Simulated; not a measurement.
# CH6AlB2F (SMILES B[CH](B)[AlH][F]): what the fields show

The calculation's input:

```
crystal:
  periodic: [false, false, false]
  atoms:
    - {symbol: C, position_ang: [-0.505074, -0.276930, 0.458995]}
    - {symbol: Al, position_ang: [-0.845554, 1.584320, 1.000748]}
    - {symbol: B, position_ang: [0.609471, 0.039040, -0.543687]}
    - {symbol: B, position_ang: [0.177208, -0.709957, 1.760703]}
    - {symbol: F, position_ang: [0.353279, 2.597257, 1.552530]}
    - {symbol: H, position_ang: [0.541570, -0.398328, -1.668381]}
    - {symbol: H, position_ang: [1.558199, 0.724205, -0.235385]}
    - {symbol: H, position_ang: [-1.390922, -0.827309, 0.113844]}
    - {symbol: H, position_ang: [-0.209156, -1.700051, 2.336239]}
    - {symbol: H, position_ang: [1.095486, -0.077175, 2.230839]}
    - {symbol: H, position_ang: [-2.301264, 2.175671, 0.922211]}
basis:
  gaussian: {orbitals: def2-TZVPD}
hamiltonian: {xc: {name: PBE0}}
output: {forces: true, orbitals: {seedname: orbitals}}
```

Launched as:

```sh
dft run input.yaml --threads 2 --pin off --max-ram 4350MiB --events-out events.jsonl --progress --plain --runs-dir runs
```

Geometry: r2SCAN-D4/def2-SVP.

Level of theory: isolated molecule in a Gaussian basis; Kohn-Sham density functional theory, functional PBE0.

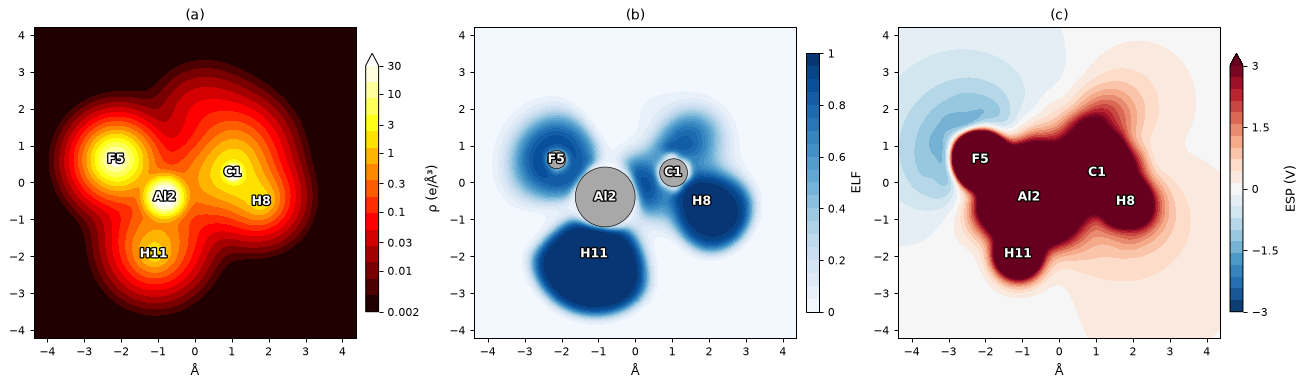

Figure 1. (a) electron density; (b) ELF; (c) electrostatic potential on the plane of atoms Al2, C1 and H8. Grey discs cover the atomic cores in the ELF map.

### Read the bonding off the picture.

- The plane passes through C, Al, F and H nuclei.
- Al–F (1.66 Å): ρ at the midpoint is about 0.89 e/Å³; the ELF peaks at about 0.85 in the valence shell of F, 0.6 Å from its nucleus, and is about 0.35 at the midpoint.
- C–Al (1.97 Å): the density is about 0.61 e/Å³ at the midpoint; the ELF peaks at about 0.85 between the atoms: a shared but strongly polarised pair.
- C–H (1.10 Å): ρ at the midpoint is about 1.9 e/Å³; the ELF climbs to about 1 towards the hydrogen, as it does in any bond to H: a covalent bond by its length.
- Al–H (1.57 Å): the density is about 0.58 e/Å³ at the midpoint; the ELF climbs to about 1 towards the hydrogen.
- The ELF also peaks beside F5, away from the bonds: lone-pair regions.
- In this plane, outside the dense part of the molecule, the potential is most negative (−1.6 V) near F5.

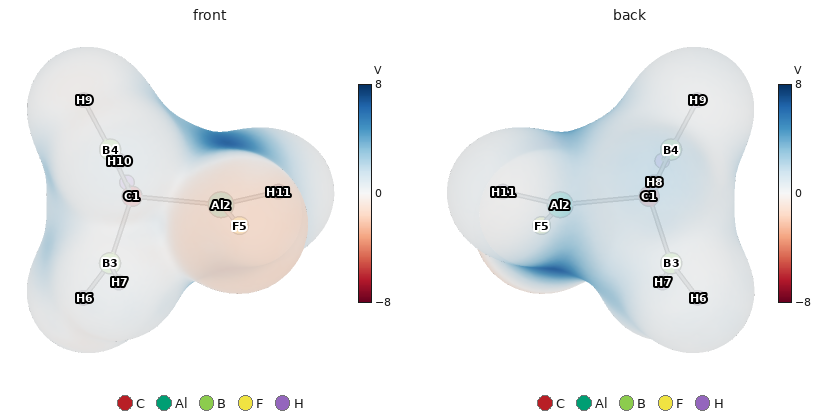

Figure 2. The molecular electrostatic potential painted on the density surface at 0.004 e/bohr³, seen from the front and from behind; red is negative and blue positive.

### Describe the electrostatic potential map.

The most negative region (about −1.4 V) lies over F5, the most positive (about +6.2 V) over Al2.

### What dipole moment does the calculation give?

Its dipole moment is 1.95 D.

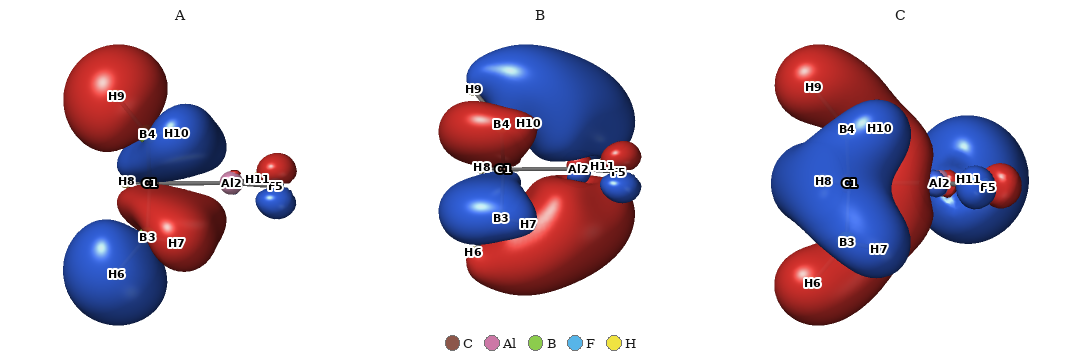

Figure 3. Three frontier orbitals at ±0.06 Å⁻³ᐟ² (blue and red are the two phases), in no order.

### Order the three orbitals by energy and name them.

A is the HOMO−1 (−9.19 eV). By Hirshfeld shares it lies mainly on B4 (about 20 %), B3 (about 20 %), H6 (about 15 %), H9 (about 15 %) and C1 (about 15 %). C is the HOMO (−8.76 eV). Its weight (Hirshfeld) is mainly on C1 (about 25 %), H11 (about 20 %), Al2 (about 15 %), B3 (about 10 %) and B4 (about 10 %). B is the LUMO (−2.09 eV). It lies mainly on Al2 (about 35 %), B3 (about 20 %), B4 (about 20 %) and C1 (about 10 %).

### What is the HOMO–LUMO gap?

6.67 eV between the orbital energies.

The run behind this (11 atoms in its input) took 7.5 s of wall time on 2 threads of Arm Neoverse V2. The host was shared with other jobs. The program was a development build.
